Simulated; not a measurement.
How methods differ on C6H12O3 (propylene glycol methyl ether acetate (PGMEA))

The species is C6H12O3 (21 atoms), meant as a singlet with charge 0. SMILES: `COCC(C)OC(C)=O`. The shape was relaxed beforehand at r2SCAN/def2-SVP. This is one conformer, not always the lowest.

Quantity: the adiabatic ionisation energy (to the doublet cation, shapes relaxed at r2SCAN/def2-SVP, no zero-point term), in eV. The values are calculated.

```json
{"level": "HF/def2-SVP", "kind": "Hartree–Fock", "program": "unnamed code", "value (eV)": "8.88", "CPU time (all runs)": "59 s"}
{"level": "SVWN5/def2-SVP", "kind": "LDA", "program": "unnamed code", "value (eV)": "8.68", "CPU time (all runs)": "24 s"}
{"level": "PBE/def2-SVP", "kind": "GGA", "program": "unnamed code", "value (eV)": "8.55", "CPU time (all runs)": "46 s"}
{"level": "r2SCAN/def2-SVP", "kind": "meta-GGA", "program": "unnamed code", "value (eV)": "8.82", "CPU time (all runs)": "73 s"}
{"level": "B3LYP/def2-SVP", "kind": "global hybrid", "program": "unnamed code", "value (eV)": "9.19", "CPU time (all runs)": "45 s"}
{"level": "PBE0-D4/def2-SVP", "kind": "global hybrid", "program": "unnamed code", "value (eV)": "9.31", "CPU time (all runs)": "42 s"}
{"level": "wB97M-V/def2-SVP", "kind": "range-separated hybrid", "program": "unnamed code", "value (eV)": "9.88", "CPU time (all runs)": "4.1 min"}
{"level": "RPA@PBE/def2-SVP", "kind": "RPA", "program": "unnamed code", "value (eV)": "8.99", "CPU time (all runs)": "94 s"}
{"level": "MP2/def2-SVP", "kind": "perturbation theory", "program": "unnamed code", "value (eV)": "10.39", "CPU time (all runs)": "66 s"}
```

The values span 8.55 to 10.39 eV. Times are those of the runs behind each value, whatever else they computed, on shared processors: orders of magnitude only.

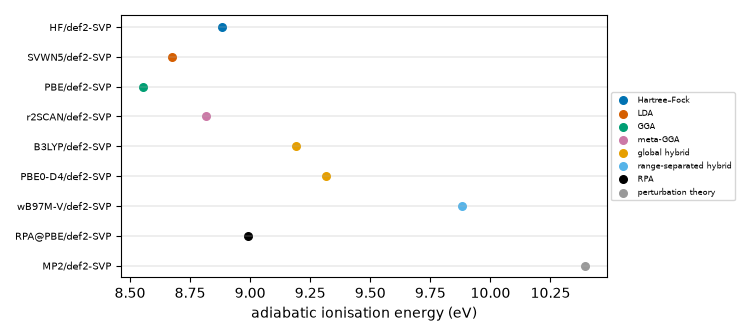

The values of the table, level by level.

Hardware for the timed runs behind this: 8 threads of Intel Xeon Platinum 8259CL (Skylake/Cascade Lake). The hosts were shared with other jobs. The program was a development build.
